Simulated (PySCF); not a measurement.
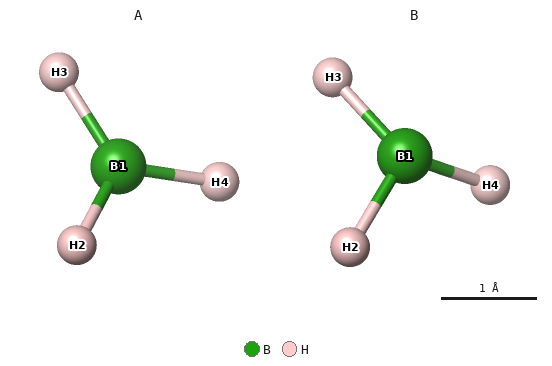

Two geometries of BH3, drawn at one scale. One is the start of a relaxation, the other its converged end. Style: ball-and-stick. Shown at a tilt.

Theory: RKS PBE0-D4/def2-TZVP, density fitting in PySCF 2.14.0. 

Which geometry has the lower energy?

Answer. Structure A is the relaxed one. It is one of the separated reactants of a reaction. Over 11 geometry steps the energy falls by 13.1 kcal/mol. The largest move after the best rigid fit is that of B1, 0.24 Å. Largest moves by element: B 0.24 Å, H 0.08 Å. Among the contacts that change: B1–H2 1.220 → 1.193 Å, B1–H3 1.212 → 1.193 Å. Among the angles between lasting bonds that change: H2–B1–H3 113.1° → 120.0°, H2–B1–H4 113.5° → 120.0°. The run took 9.4 s on 4 threads of AMD EPYC 7B13, with other jobs on the host.
